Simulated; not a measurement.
# BeGeMo3: a trial structure relaxed

Where does BeGeMo3 go from the start given, cubic perovskite type (Pm-3m, No. 221)?

Computed with an electronic-structure code (DFT PBE, scalar-relativistic, plane waves, PAW, unless a step's input says otherwise).

## Step 1: Starting point

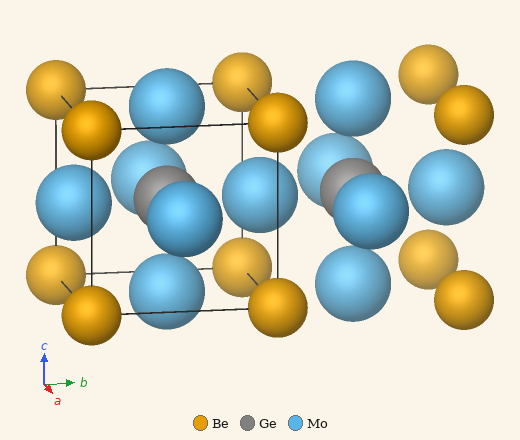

Start, viewed slightly off an axis; beryllium amber, germanium grey, molybdenum blue. 1×2×1 cells are drawn. Atoms on the faces are drawn again on the opposite ones.

As a file:

```
Be Ge Mo
1.0
     4.03888    0.00000    0.00000
     0.00000    4.03888    0.00000
     0.00000    0.00000    4.03888
Be Ge Mo
1 1 3
Cartesian
  0.0000 0.0000 0.0000
  2.0194 2.0194 2.0194
  0.0000 2.0194 2.0194
  2.0194 0.0000 2.0194
  2.0194 2.0194 0.0000
```

## Step 2: Probe: one point at the start

Contents of input.yaml:

```yaml
crystal:
  lattice:
    - [4.0388750106, 0.0, 0.0]
    - [0.0, 4.0388750106, 0.0]
    - [0.0, 0.0, 4.0388750106]
  atoms:
    - { symbol: Be, position: [0.0, 0.0, 0.0] }
    - { symbol: Ge, position: [0.5, 0.5, 0.5] }
    - { symbol: Mo, position: [0.0, 0.5, 0.5] }
    - { symbol: Mo, position: [0.5, 0.0, 0.5] }
    - { symbol: Mo, position: [0.5, 0.5, 0.0] }
basis:
  ecutwfc: 420
kpoints:
  mp_grid: { grid: [4, 4, 4] }
hamiltonian:
  xc: pbe
scf:
  occupations: { method: gaussian, width: 0.1 }
  lower_state_search: "off"
output:
  forces: true
  stress: true
  eigenvalues: true
```

Command:

```sh
$ dft run input.yaml --threads 1 --pin off --max-ram 2560MiB --backend cpu --events-out ev --progress --plain --runs-dir out
```

What it wrote, shortened:

```text
Warning: RAYON_NUM_THREADS=1 ignored (pool sized by the plan → 1); use --threads N
[...]
Pseudopotentials: kind: paw
Pseudopotential: Be, paw, valence charge 2, recommended cutoff 420 eV (normal), Be.paw
Pseudopotential: Ge, paw, valence charge 14, recommended cutoff 420 eV (normal), Ge.paw
Pseudopotential: Mo, paw, valence charge 14, recommended cutoff 420 eV (normal), Mo.paw
Functional definition: PBE
[...]
Crystal: 5 atoms, lattice volume = 65.884 Å³
Basis set: ecut = 420 eV, 1309 PW (Γ), exchange–correlation on 54×54×54 points (8 copies of the dense FFT grid, shifted against one another)
Bands: 35, of which v1, the nominal top of the filled ones, is band 29 counted from 1 (28 counted from 0)
Symmetry: 48 space group operations
[...]
SCF converged after 7 iterations
Free energy (F): -19239.916948 eV
[...]
E sigma→0 (E₀):  -19239.904169 eV
Entropy (-TS):   -0.025558 eV (-5.112 meV/atom)
Fermi energy:    18.873619 eV
[...]
--- Forces (eV/Å), atoms counted from 1 ---
  atom   1  Be    -0.00000000     0.00000000    -0.00000000
  atom   2  Ge     0.00000000     0.00000000    -0.00000000
  atom   3  Mo     0.00000000    -0.00000000     0.00000000
  atom   4  Mo    -0.00000000    -0.00000000     0.00000000
  atom   5  Mo    -0.00000000    -0.00000000     0.00000000
[...]
--- Stress (GPa, compression-positive) ---
      111.489424      -0.000000      -0.000000
        0.000000     111.489424       0.000000
        0.000000       0.000000     111.489424
  P = ⅓ Tr σ = 111.4894 GPa (1114.894 kbar)
--- Band table (eV; the first three rows and the last of 10) ---
[...]
```

Wall time 1.9 s (1 thread of Arm Neoverse V1, shared host); peak memory 0.32 GiB.

Read-out: pressure 111.5 GPa, largest force 0.00 eV/Å, gap on this mesh none (metal). With stress or forces this large, a rough relaxation on a coarse mesh goes ahead of the careful one.

## Step 3: A loose first relaxation

input.yaml, as its differences from that of step 2:

```diff
@@ -24 +24,6 @@
   eigenvalues: true
+relax:
+  adjacent_minimum: "off"
+  f_tol: 0.04
+  max_steps: 70
+  cell: { stress_tol: 0.4 }
```

Command:

```sh
$ dft run input.yaml --threads 1 --pin off --max-ram 2560MiB --backend cpu --events-out ev --progress --plain --runs-dir out
```

What it wrote:

```text
Warning: RAYON_NUM_THREADS=1 ignored (pool sized by the plan → 1); use --threads N
Engine: dft, aarch64-unknown-linux-gnu
[... 5 set-up lines as earlier in the session ...]
  parameter kappa = 0.804
  parameter beta = 0.06672455060314922
  exchange = pbe_x(kappa = kappa, mu = beta*pi^2/3)
  correlation = pbe_c(beta = beta)
Crystal: 5 atoms, lattice volume = 65.884 Å³
Basis set: ecut = 420 eV, 1309 PW (Γ), exchange–correlation on 54×54×54 points (8 copies of the dense FFT grid, shifted against one another)
Bands: 35, of which v1, the nominal top of the filled ones, is band 29 counted from 1 (28 counted from 0)
[... 1 set-up line as earlier in the session ...]
Space group: Pm-3m (ITA 221), of the structure as read, at distance tolerance 4.0e-5 Å
k-points: 10 of 64
Non-local potential: Be, projectors of the file, l = 0: 2, l = 1: 2, l = 2: 1
Non-local potential: Ge, projectors of the file, l = 0: 2, l = 1: 2, l = 2: 3, l = 3: 1
Non-local potential: Mo, projectors of the file, l = 0: 3, l = 1: 2, l = 2: 2, l = 3: 1
PAW form: soft (Blöchl's): semilocal exchange-correlation on the pseudo side does not see the compensation charge
PAW one-centre angular grid: Be, 110 points (default); XC on 64 Gauss nodes
PAW one-centre angular grid: Ge, 590 points (default); XC on 64 Gauss nodes
PAW one-centre angular grid: Mo, 590 points (default); XC on 64 Gauss nodes
Initial density: superposition of atomic densities (neutral atoms: chi_scale 0, normalization atom), corrected by the library's trained network
Initial wavefunctions: pseudopotential atomic-orbital guess
Functional: x = pbe(κ = 0.804, μ = 0.2195149727645171), c = pbe(β = 0.06672455060314922)
SCF iter   1: F=—  HF=-19239.924002 eV  |F-HF|=—  |Δ(HF+E_count)|=         —  Δρ=8.29e-3  dr2=3.35e-2  ethr=1.77e-3  ⟨swp⟩=5.5  Hψ=1298  notcnv=0
preconditioner: auto → Kerker (q_TF=auto, 2.671 Å⁻¹)  [metal: Δε(μ)=0.079 eV  Ē_g=12.033 eV  σ=0.100 eV  W_gap=0.42  n_scr=18 (ndim 8)  ℏωp=26.7 eV  f_vac=0.000  D(μ)=4.80/eV (n_scr^D=56)]
SCF iter   2: F=—  HF=-19239.919468 eV  |F-HF|=—  |Δ(HF+E_count)|=   4.53e-3  Δρ=4.39e-3  dr2=1.05e-2  ethr=5.78e-5  ⟨swp⟩=2.0  Hψ=509  notcnv=0
SCF iter   3: F=—  HF=-19239.917474 eV  |F-HF|=—  |Δ(HF+E_count)|=   1.99e-3  Δρ=1.27e-3  dr2=9.94e-4  ethr=1.81e-5  ⟨swp⟩=2.0  Hψ=500  notcnv=0
SCF iter   4: F=—  HF=-19239.916892 eV  |F-HF|=—  |Δ(HF+E_count)|=   5.83e-4  Δρ=4.08e-4  dr2=1.10e-4  ethr=1.71e-6  ⟨swp⟩=2.0  Hψ=506  notcnv=0
SCF iter   5: F=—  HF=-19239.916865 eV  |F-HF|=—  |Δ(HF+E_count)|=   2.64e-5  Δρ=8.97e-5  dr2=5.87e-6  ethr=1.90e-7  ⟨swp⟩=2.4  Hψ=549  notcnv=0
SCF iter   6: F=—  HF=-19239.916948 eV  |F-HF|=—  |Δ(HF+E_count)|=   8.32e-5  Δρ=2.08e-5  dr2=2.26e-7  ethr=1.01e-8  ⟨swp⟩=2.0  Hψ=488  notcnv=0
SCF iter   7: F=-19239.916948 eV  HF=-19239.916948 eV  |F-HF|=4.33e-9  |Δ(HF+E_count)|=   2.49e-8  Δρ=3.50e-6  dr2=6.18e-9  ethr=1.72e-10  ⟨swp⟩=6.7  Hψ=1275  notcnv=0
SCF 1 converged in 7 iterations: F = -19239.916948 eV  dr2 = 6.18e-9
relax step   1: F+E_penalty+E_count = -19239.91694838 eV  Δ(F+E_penalty+E_count) = +0.000e0 eV  max|allowed force component| = 2.128e-28 eV/Å  Δτ_max = 0.0000 Å  P = +111.489 GPa  Ω = 65.884 Å³  (7 SCF iters, dr2 threshold 1.00e-7 eV, accepted)
Crystal: 5 atoms, lattice volume = 75.997 Å³
Basis set: ecut = 420 eV, 1503 PW (Γ), exchange–correlation on 54×54×54 points (8 copies of the dense FFT grid, shifted against one another)
Initial density: handed on by an earlier stage of this run
Initial wavefunctions: those handed on with the density
iter 1 solved again at ethr=2.74e-4 eV; its pass at ethr=3.10e-3 eV (dr2=1.59e-1 eV) is discarded
SCF iter   1: F=—  HF=-19244.910519 eV  |F-HF|=—  |Δ(HF+E_count)|=         —  Δρ=1.27e-2  dr2=1.59e-1  ethr=2.74e-4  ⟨swp⟩=1.0  Hψ=1857  notcnv=0
preconditioner: auto → Kerker (q_TF=auto, 2.608 Å⁻¹)  [metal: Δε(μ)=0.083 eV  Ē_g=11.031 eV  σ=0.100 eV  W_gap=0.41  n_scr=26 (ndim 8)  ℏωp=24.8 eV  f_vac=0.000  D(μ)=5.06/eV (n_scr^D=56)]
SCF iter   2: F=—  HF=-19244.879351 eV  |F-HF|=—  |Δ(HF+E_count)|=   3.12e-2  Δρ=7.15e-3  dr2=5.21e-2  ethr=2.74e-4  ⟨swp⟩=2.0  Hψ=447  notcnv=0
SCF iter   3: F=—  HF=-19244.867596 eV  |F-HF|=—  |Δ(HF+E_count)|=   1.18e-2  Δρ=2.46e-3  dr2=6.82e-3  ethr=8.98e-5  ⟨swp⟩=2.3  Hψ=548  notcnv=0
SCF iter   4: F=—  HF=-19244.864576 eV  |F-HF|=—  |Δ(HF+E_count)|=   3.02e-3  Δρ=9.53e-4  dr2=6.71e-4  ethr=1.18e-5  ⟨swp⟩=2.0  Hψ=520  notcnv=0
SCF iter   5: F=—  HF=-19244.864406 eV  |F-HF|=—  |Δ(HF+E_count)|=   1.71e-4  Δρ=1.79e-4  dr2=2.09e-5  ethr=1.16e-6  ⟨swp⟩=2.3  Hψ=542  notcnv=0
SCF iter   6: F=—  HF=-19244.864619 eV  |F-HF|=—  |Δ(HF+E_count)|=   2.13e-4  Δρ=4.16e-5  dr2=1.54e-6  ethr=3.61e-8  ⟨swp⟩=2.6  Hψ=536  notcnv=0
SCF iter   7: F=-19244.864618 eV  HF=-19244.864618 eV  |F-HF|=8.48e-9  |Δ(HF+E_count)|=   2.15e-7  Δρ=7.64e-6  dr2=2.61e-8  ethr=8.62e-10  ⟨swp⟩=5.8  Hψ=1353  notcnv=0
SCF 2 converged in 7 iterations: F = -19244.864618 eV  dr2 = 2.61e-8
relax step   2: F+E_penalty+E_count = -19244.86461832 eV  Δ(F+E_penalty+E_count) = -4.948e0 eV  max|allowed force component| = 1.575e-29 eV/Å  Δτ_max = 0.0000 Å  P = +51.383 GPa  Ω = 75.997 Å³  energy of the carried Pulay correction = -5.214e-3 eV  (7 SCF iters, dr2 threshold 5.00e-7 eV, accepted)
Crystal: 5 atoms, lattice volume = 87.214 Å³
Basis set: ecut = 420 eV, 1743 PW (Γ), exchange–correlation on 54×54×54 points (8 copies of the dense FFT grid, shifted against one another)
iter 1 solved again at ethr=3.15e-4 eV; its pass at ethr=3.10e-3 eV (dr2=1.83e-1 eV) is discarded
SCF iter   1: F=—  HF=-19247.111876 eV  |F-HF|=—  |Δ(HF+E_count)|=         —  Δρ=1.17e-2  dr2=1.83e-1  ethr=3.15e-4  ⟨swp⟩=1.0  Hψ=1772  notcnv=0
preconditioner: auto → Kerker (q_TF=auto, 2.549 Å⁻¹)  [metal: Δε(μ)=0.043 eV  Ē_g=4.194 eV  σ=0.100 eV  W_gap=0.24  n_scr=26 (ndim 8)  ℏωp=19.5 eV  f_vac=0.000  D(μ)=4.95/eV (n_scr^D=56)]
SCF iter   2: F=—  HF=-19247.074153 eV  |F-HF|=—  |Δ(HF+E_count)|=   3.77e-2  Δρ=6.59e-3  dr2=5.71e-2  ethr=3.15e-4  ⟨swp⟩=2.0  Hψ=484  notcnv=0
SCF iter   3: F=—  HF=-19247.060717 eV  |F-HF|=—  |Δ(HF+E_count)|=   1.34e-2  Δρ=2.16e-3  dr2=6.15e-3  ethr=9.85e-5  ⟨swp⟩=2.0  Hψ=521  notcnv=0
SCF iter   4: F=—  HF=-19247.058135 eV  |F-HF|=—  |Δ(HF+E_count)|=   2.58e-3  Δρ=7.48e-4  dr2=4.72e-4  ethr=1.06e-5  ⟨swp⟩=2.0  Hψ=518  notcnv=0
SCF iter   5: F=—  HF=-19247.058373 eV  |F-HF|=—  |Δ(HF+E_count)|=   2.39e-4  Δρ=1.66e-4  dr2=2.52e-5  ethr=8.14e-7  ⟨swp⟩=2.0  Hψ=516  notcnv=0
SCF iter   6: F=—  HF=-19247.058372 eV  |F-HF|=—  |Δ(HF+E_count)|=   1.52e-6  Δρ=4.29e-5  dr2=1.76e-6  ethr=4.35e-8  ⟨swp⟩=2.7  Hψ=536  notcnv=0
SCF iter   7: F=-19247.058372 eV  HF=-19247.058372 eV  |F-HF|=2.45e-9  |Δ(HF+E_count)|=   1.24e-7  Δρ=1.02e-5  dr2=7.60e-8  ethr=8.62e-10  ⟨swp⟩=5.1  Hψ=1484  notcnv=0
the search or the solves at the SCF's close seem to have found levels that the self-consistency loop had missed (the run counts 1). By its estimate they hold under 1e-12 electrons; where the run keeps them, the occupations were computed again with them
SCF 3 converged in 7 iterations: F = -19247.058372 eV  dr2 = 7.60e-8
relax step   3: F+E_penalty+E_count = -19247.05837153 eV  Δ(F+E_penalty+E_count) = -2.194e0 eV  max|allowed force component| = 9.867e-30 eV/Å  Δτ_max = 0.0000 Å  P = +15.146 GPa  Ω = 87.214 Å³  energy of the carried Pulay correction = -1.020e-2 eV  (7 SCF iters, dr2 threshold 5.00e-7 eV, accepted)
[... 12 lines left out ...]
relax step   4: F+E_penalty+E_count = -19247.40033738 eV  Δ(F+E_penalty+E_count) = -3.420e-1 eV  max|allowed force component| = 1.145e-29 eV/Å  Δτ_max = 0.0000 Å  P = -0.049 GPa  Ω = 95.041 Å³  energy of the carried Pulay correction = -1.327e-2 eV  (7 SCF iters, dr2 threshold 5.00e-7 eV, accepted)
[... 11 lines left out ...]
relax step   5: F+E_penalty+E_count = -19247.47189022 eV  Δ(F+E_penalty+E_count) = -7.155e-2 eV  max|allowed force component| = 9.161e-30 eV/Å  Δτ_max = 0.0000 Å  P = +1.279 GPa  Ω = 95.041 Å³  stress off target by 1.28e0 GPa  SCF on the basis re-selected at this cell (its energy is not comparable with the rows above)  (6 SCF iters)
[... 12 lines left out ...]
relax step   6: F+E_penalty+E_count = -19247.47525596 eV  Δ(F+E_penalty+E_count) = -3.366e-3 eV  max|allowed force component| = 2.420e-29 eV/Å  Δτ_max = 0.0000 Å  P = +0.064 GPa  Ω = 95.897 Å³  energy of the carried Pulay correction = -1.921e-4 eV  (6 SCF iters, dr2 threshold 5.00e-7 eV, accepted)
iter 1 solved again at ethr=6.29e-8 eV; its pass at ethr=3.10e-3 eV (dr2=3.65e-5 eV) is discarded
SCF iter   1: F=—  HF=-19247.474616 eV  |F-HF|=—  |Δ(HF+E_count)|=         —  Δρ=4.37e-4  dr2=3.84e-6  ethr=6.29e-8  ⟨swp⟩=3.1  Hψ=2231  notcnv=0
preconditioner: auto → Kerker (q_TF=auto, 2.509 Å⁻¹)  [metal: Δε(μ)=0.053 eV  Ē_g=3.886 eV  σ=0.100 eV  W_gap=0.28  n_scr=26 (ndim 8)  ℏωp=18.6 eV  f_vac=0.000  D(μ)=4.98/eV (n_scr^D=32)]
SCF iter   2: F=—  HF=-19247.475253 eV  |F-HF|=—  |Δ(HF+E_count)|=   6.37e-4  Δρ=2.22e-4  dr2=9.85e-7  ethr=6.62e-9  ⟨swp⟩=1.5  Hψ=355  notcnv=0
SCF iter   3: F=—  HF=-19247.475432 eV  |F-HF|=—  |Δ(HF+E_count)|=   1.78e-4  Δρ=3.92e-6  dr2=5.42e-9  ethr=1.70e-9  ⟨swp⟩=1.0  Hψ=350  notcnv=0
iter 4 did not close the SCF: its close was put off for the readings that it lacked (scf_convergence_deferred on its scf_iter line)
SCF iter   4: F=-19247.475432 eV  HF=-19247.475432 eV  |F-HF|=9.02e-10  |Δ(HF+E_count)|=   3.37e-8  Δρ=9.30e-7  dr2=1.12e-9  ethr=9.34e-12  ⟨swp⟩=2.0  Hψ=524  notcnv=0
iter 5 did not close the SCF: its close was put off for the readings that it lacked (scf_convergence_deferred on its scf_iter line)
SCF iter   5: F=-19247.475432 eV  HF=-19247.475432 eV  |F-HF|=2.07e-10  |Δ(HF+E_count)|=  2.22e-10  Δρ=4.13e-7  dr2=3.92e-10  ethr=1.92e-12  ⟨swp⟩=2.0  Hψ=443  notcnv=0
SCF iter   6: F=-19247.475432 eV  HF=-19247.475432 eV  |F-HF|=1.82e-11  |Δ(HF+E_count)|=  5.09e-11  Δρ=1.42e-7  dr2=4.15e-11  ethr=1.00e-12  ⟨swp⟩=2.0  Hψ=1043  notcnv=0
SCF 7 converged in 6 iterations: F = -19247.475432 eV  dr2 = 4.15e-11
relax step   7: F+E_penalty+E_count = -19247.47543166 eV  Δ(F+E_penalty+E_count) = -1.757e-4 eV  max|allowed force component| = 8.286e-29 eV/Å  Δτ_max = 0.0000 Å  P = +0.061 GPa  Ω = 95.897 Å³  stress off target by 6.07e-2 GPa  SCF on the basis re-selected at this cell (its energy is not comparable with the rows above)  (6 SCF iters)
basis re-selected at this cell: Δ(F+E_penalty+E_count) = -1.757e-4 eV, ΔP = -0.003 GPa vs the last step (what re-selecting the basis moved, of the pressure what is left beyond the Pulay correction that the steps carried, after the strain that the cell walked since its last selection, with what the two solves' SCF thresholds leave and, on support functions, any second-order correction that the steps lacked; it is no measure of the basis error at this ecutwfc). This SCF's stress stands 6.07e-2 GPa from its target on what of the cell is left free (relax.cell.stress_tol is 4.00e-1 GPa) and its largest allowed force component is 8.29e-29 eV/Å (relax.f_tol is 4.00e-2 eV/Å): within both
SCF converged after 6 iterations
Free energy (F): -19247.475432 eV
Harris-Foulkes:  -19247.475432 eV  (|F-HF|=1.82e-11)
Internal energy: -19247.450508 eV  (E = F + TS)
E sigma→0 (E₀):  -19247.462970 eV
Entropy (-TS):   -0.024924 eV (-4.985 meV/atom)
Fermi energy:    11.877924 eV
--- Per-component energies (eV) ---
  E_band       = -612.197964
  E_kinetic    = 1444.903578
  E_local      = -7056.279869  (includes V_loc(G=0)·N_el)
  E_nonlocal   = 857.283923
  E_hartree    = 2825.401036
  E_xc         = -639.070733
  E_vxc        = -763.320868  (∫ρ·V_xc dr)
  E_paw        = -11683.267355  (= ΣΔE_a)
  E_vpaw       = -745.587640  (= ΣTr[D̂ρ^β])
  E_aug_tail   = 0.000431  (compensation charges beyond the density's cutoff)
  E_ewald      = -4996.421519
  E_smearing   = -0.024924  (= −TS)
  E_closure    = -0.000000  (closes the sum)
  Σ components = -19247.475432   (vs F -19247.475432, Δ=0.00e0)
--- Forces (eV/Å), atoms counted from 1 ---
  atom   1  Be     0.00000000     0.00000000     0.00000000
  atom   2  Ge     0.00000000    -0.00000000    -0.00000000
  atom   3  Mo    -0.00000000    -0.00000000    -0.00000000
  atom   4  Mo     0.00000000     0.00000000     0.00000000
  atom   5  Mo    -0.00000000    -0.00000000    -0.00000000
  max |Σ_I F_I| component: 1.33e-28 eV/Å
--- Stress (GPa, compression-positive) ---
        0.060722       0.000000       0.000000
        0.000000       0.060722      -0.000000
        0.000000      -0.000000       0.060722
  P = ⅓ Tr σ = 0.0607 GPa (0.607 kbar)
--- Band table (eV; the first three rows and the last of 10) ---
  k-point 0: bands = ["-49.0600", "-49.0158", "-49.0158", "-23.3164", "-23.3164", "-23.3164", "-23.0587", "-23.0587", "-23.0587", "-23.0197", "-23.0197", "-23.0197", "-12.2040", "-12.2040", "-12.0732", "-12.0732", "-12.0732", "0.8540", "7.0784", "9.2984", "9.2984", "9.2984", "10.0242", "10.0242", "11.0935", "11.0935", "11.0935", "12.3729", "12.3729", "12.3741", "12.3741", "12.3741", "13.9877", "14.0677", "14.0677"]
  k-point 1: bands = ["-49.0542", "-49.0210", "-49.0158", "-23.3062", "-23.3005", "-23.3005", "-23.0662", "-23.0662", "-23.0599", "-23.0578", "-23.0296", "-23.0296", "-12.2040", "-12.1523", "-12.0731", "-12.0673", "-12.0673", "1.2699", "7.3972", "8.9467", "9.3266", "9.3266", "9.4069", "10.0195", "10.4501", "10.5285", "10.5285", "12.0808", "12.1573", "12.3761", "12.3761", "12.3925", "13.5055", "14.0688", "14.5730"]
  k-point 2: bands = ["-49.0453", "-49.0292", "-49.0158", "-23.2918", "-23.2820", "-23.2820", "-23.0998", "-23.0798", "-23.0798", "-23.0611", "-23.0360", "-23.0360", "-12.2039", "-12.1010", "-12.0731", "-12.0615", "-12.0615", "1.8124", "7.1008", "8.8570", "8.9592", "9.4045", "9.4045", "9.5314", "10.0754", "10.0754", "11.1284", "11.7078", "11.9287", "12.2476", "12.2476", "12.3842", "12.7778", "14.0698", "15.2976"]
  k-point 9: bands = ["-49.0291", "-49.0291", "-49.0291", "-23.5323", "-23.1832", "-23.1832", "-23.1832", "-23.1680", "-23.1680", "-22.9791", "-22.9791", "-22.9791", "-12.0503", "-12.0503", "-12.0503", "-12.0427", "-12.0427", "4.3087", "6.4003", "6.4003", "6.4003", "8.3220", "11.0926", "11.0926", "11.0926", "11.2282", "11.2282", "11.2282", "11.5899", "11.5899", "11.5899", "12.8842", "12.8842", "13.8311", "13.8311"]
--- Relaxed structure (5 steps of the walk, 5 accepted, 2 SCFs on fresh bases) ---
  F+E_penalty+E_count = -19247.47543166 eV   max|allowed force component| = 8.286e-29 eV/Å   (the final SCF, on the basis selected at the relaxed cell)
  cell:  # Å, volume = 95.8967 Å³
    - [4.577214070241544, -9.645699138139407e-33, 1.2518544638517031e-33]
    - [-8.104955182629617e-33, 4.577214070241544, 0.0]
    - [2.792598419361492e-33, 0.0, 4.577214070241545]
  atoms:
    - { symbol: Be, position: [3.6876254396487157e-34, -1.9073924687768012e-34, -7.629569875107465e-35] }
    - { symbol: Ge, position: [0.49999999999999994, 0.49999999999999994, 0.49999999999999994] }
    - { symbol: Mo, position: [-1.8756025942987137e-34, 0.49999999999999994, 0.49999999999999994] }
    - { symbol: Mo, position: [0.49999999999999994, 5.086379916736761e-34, 0.49999999999999994] }
    - { symbol: Mo, position: [0.49999999999999994, 0.49999999999999994, 1.1444354812668426e-34] }
```

Run time: 16 s. Hardware: 1 thread of Arm Neoverse V1, shared host; peak memory 0.37 GiB.

Step by step:

| step | E - E(step 1) (eV/cell) | largest force component (eV/Å) | pressure (GPa) | volume (Å³) |
| --- | --- | --- | --- | --- |
| 1 | 0.0000 | 0.0000 | 111.49 | 65.88 |
| 2 | -4.9477 | 0.0000 | 51.38 | 76.00 |
| 3 | -7.1414 | 0.0000 | 15.15 | 87.21 |
| 4 | -7.4834 | 0.0000 | -0.05 | 95.04 |
| 5 | -7.5549 | 0.0000 | 1.28 | 95.04 |
| 6 | -7.5583 | 0.0000 | 0.06 | 95.90 |
| 7 | -7.5585 | 0.0000 | 0.06 | 95.90 |

Step 1 is the start. Steps 5, 7 each repeat the geometry before them on a plane-wave basis chosen anew, so the energy can jump there without any move.

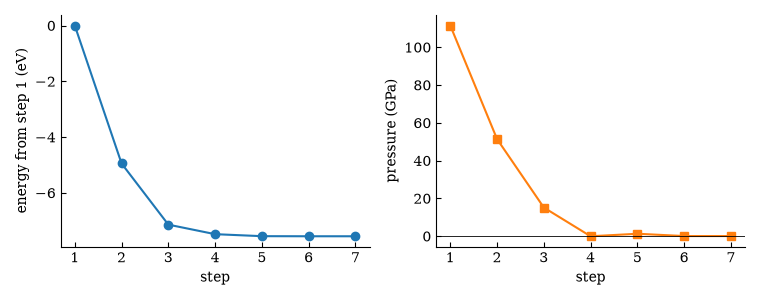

Energy and pressure along the relaxation.

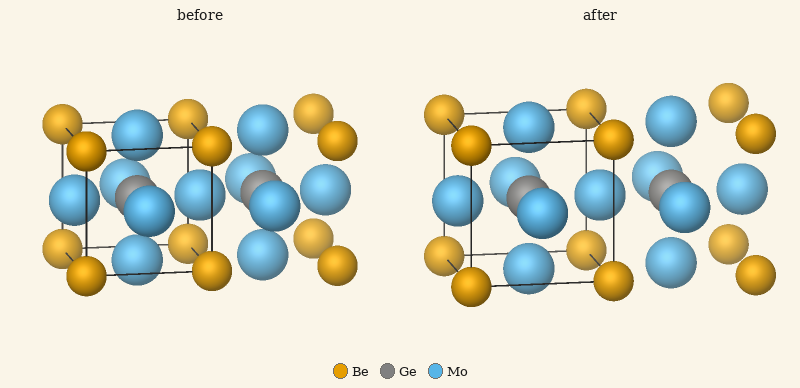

Before and after, at one scale.

|  | before | after | change |
| --- | --- | --- | --- |
| a (Å) | 4.039 | 4.577 | +13.3 % |
| b (Å) | 4.039 | 4.577 | +13.3 % |
| c (Å) | 4.039 | 4.577 | +13.3 % |
| volume (Å³/atom) | 13.18 | 19.18 | +45.6 % |
| shortest distance (Å) | 2.019 | 2.289 | +13.3 % |
| space group (0.01 Å) | Pm-3m | Pm-3m | same |

The run keeps the 48 symmetry operations of the start, so it could not have lowered the symmetry.

(Part 1 of 2 ends here.)
